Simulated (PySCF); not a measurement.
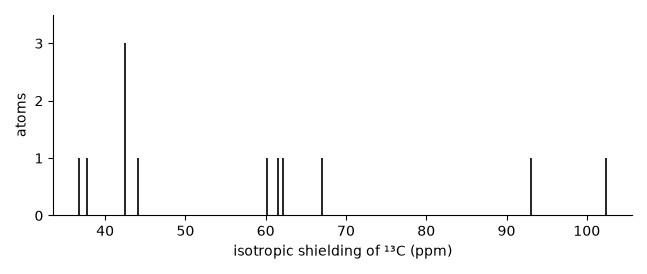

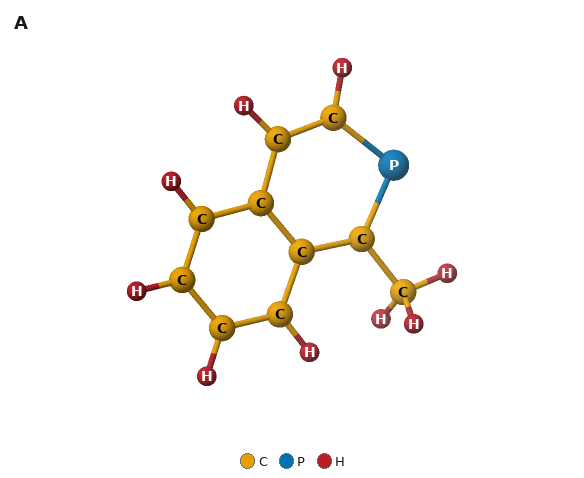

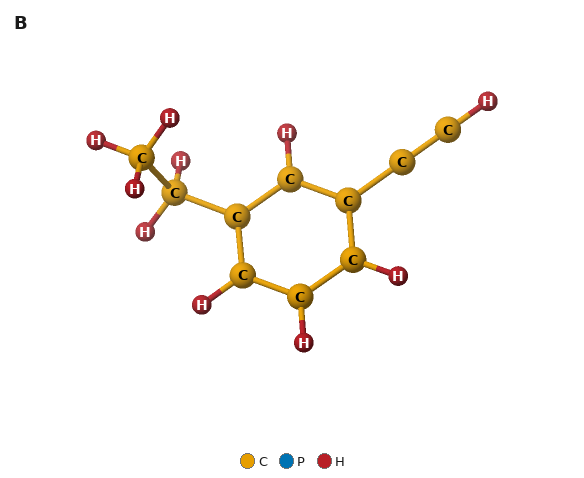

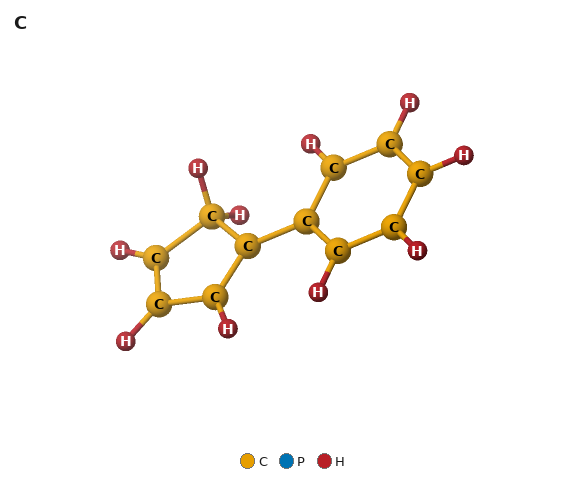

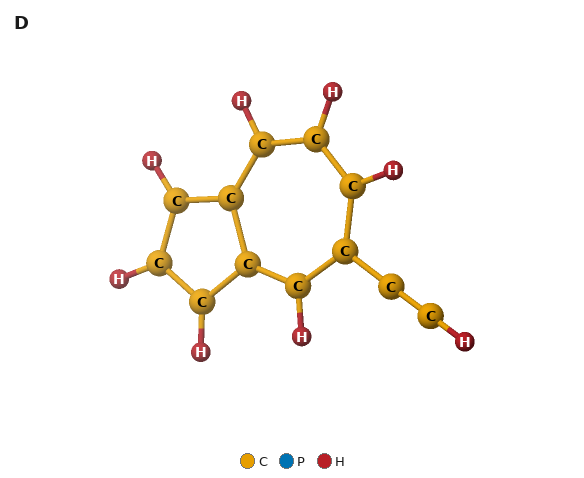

The sticks are computed shieldings of one of the molecules, for one fixed geometry (GFN2-xTB) with near-equal lines merged to their mean. Low shielding means a high chemical shift. Method: GIAO PBE0/pcSseg-1 NMR shielding, non-relativistic, gas phase (PySCF 2.14.0).

> Which molecule gives this pattern?

D, `C#Cc1cccc2cccc-2c1`. Its 12 C atoms give lines at 36.8, 37.7, 42.5 (3 atoms), 44.1, 60.1, 61.5, 62.1, 67.0, 93.1, 102.4 ppm.

The geometry is semi-empirical. Around P such bond lengths and angles can be off by a tenth of an ångström or more and by several degrees, and values that hang on the shape move with them.

Timing: 4 timed runs behind this (PBE0/pcSseg-1 NMR shielding; inputs of 20 to 21 atoms) took 32 to 74 s of wall time each, on one thread of Arm Neoverse V1 or Arm Neoverse V2. The hosts were shared with other jobs.
